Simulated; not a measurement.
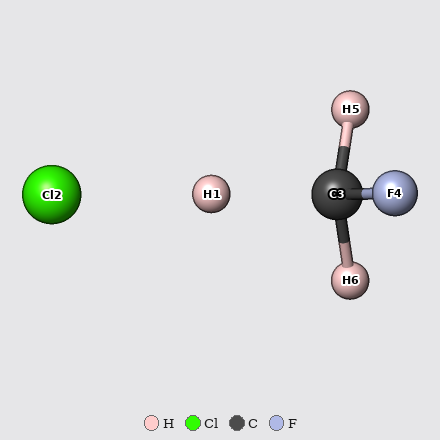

The system is the reacting system CH₃ClF (fragments ClH + CH₂F where the first distance is long, CH₃F + Cl where the second is long), spin multiplicity 2; the picture shows the reference structure. First axis: distance H1–C3 (bond that forms). Second axis: distance H1–Cl2 (bond that breaks). Relaxed at each point: all other coordinates. The grid has 13 × 13 points. At 19 points there is no value. Points are written as (first, second). Energies are in kJ/mol, from the lowest grid point. Theory: UKS r2SCAN0-D4/def2-SVP.

Its coordinates:

```tsv
atom	x (Å)	y (Å)	z (Å)
H	0.0419	-0.7952	0.0423
Cl	-0.2417	-2.4659	-0.4081
C	0.0244	0.5927	0.0500
F	0.7420	1.0221	1.0747
H	-1.0422	0.8105	0.1573
H	0.4757	0.8357	-0.9163
```

Range: distance H1–C3 (bond that forms) from 0.963 to 2.463 Å; distance H1–Cl2 (bond that breaks) from 1.197 to 2.997 Å.

**Predict the map.**

The lowest grid point is at (2.308 Å, 1.278 Å). Some other grid points that lie below all their computed neighbours, which need not make them true minima: (1.123 Å, 1.954 Å) (5.0 kJ/mol higher). The energy also falls towards the edge at (1.123 Å, 2.997 Å) (6 kJ/mol above the lowest), where a further well may lie outside the range. The highest grid point, (0.963 Å, 1.197 Å), lies 338 kJ/mol above the lowest.

```
second ↓, first →  0.963  1.030  1.123  1.228  1.343  1.465  1.594  1.728  1.867  2.010  2.157  2.308  2.463
            2.997      –      –      6     27     67    118    173    227      –      –      –      –      –
            2.811     45     15      7     27     66    116    170    222    270    310      –      –      –
            2.630     47     16      7     26     64    113    165    215    261    299    327      –      –
            2.453     48     16      7     24     61    108    158    206    249    284    310    330      –
            2.281     49     16      6     22     57    101    148    192    231    263    288    307      –
            2.115     51     18      5     19     51     91    134    173    207    234    256    273      –
            1.954     57     21      5     15     42     77    113    146    174    195    213    226    237
            1.800     66     27      6     10     30     58     86    110    130    146    159    169    177
            1.653     84     40     12      7     18     36     54     69     82     93    101    108    113
            1.515    115     64     27     11     10     16     24     31     38     44     48     52      –
            1.389    168    108     59     30     16      9      7      7      8      9     11     13      –
            1.278    248    178    115     72     43     25     14      7      3      1      0      0      –
            1.197    338    258    183    128     89     62     43     31     24     19     17     15      –
```

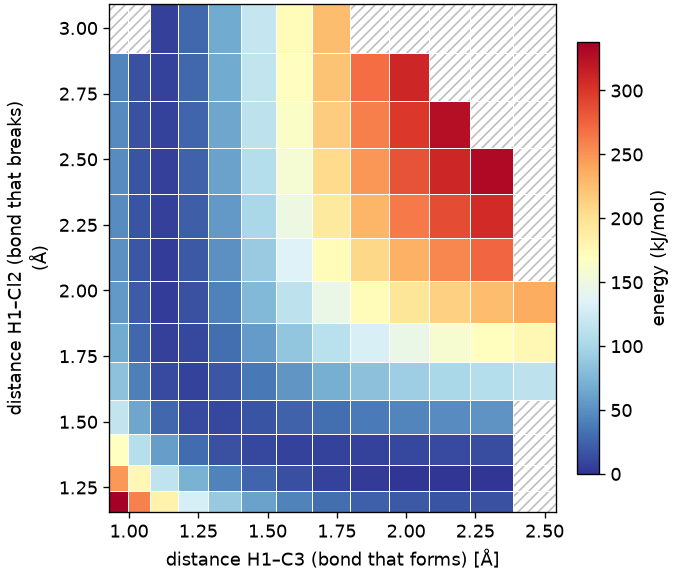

The picture shows one coloured cell a grid point, hatched blanks where no value was computed.

Time for the 150 points that were run: 39 min on 1 thread of AMD EPYC 9R45 96-Core Processor (Zen 5) (shared host).
